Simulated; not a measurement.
# States layer by layer in AlN (0001), 4 units

The density of states of AlN (0001), 4 units, projected onto the atoms of each layer (PBEsol, 12 × 12 k-points in the plane). Symbols along the top name the layers, the dashed line is the valence edge. The brightest or darkest 1 % of values share one colour.

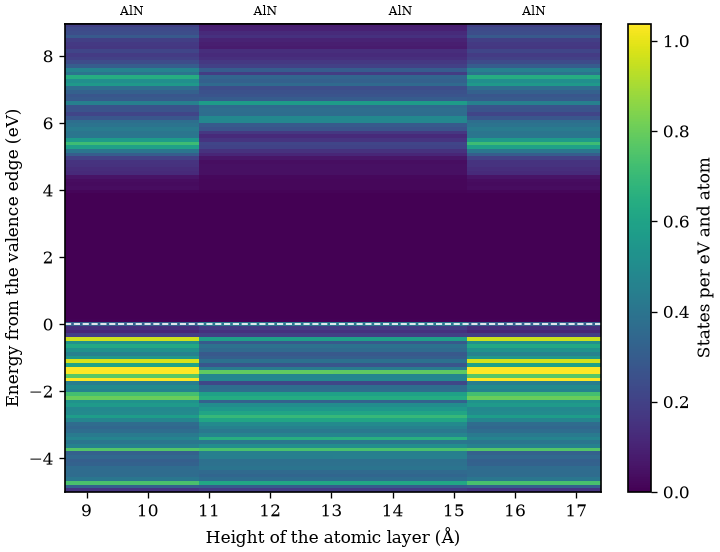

On this mesh of k-points the gap is 3.81 eV, and no layer has states in it.

Values given without a source come from calculations.

The run (SCF and DOS, PBEsol, AlN, 8 atoms, k-mesh 12×12×1, cutoff 420 eV) took 3.1 s on 4 threads of Arm Neoverse V2, shared host.
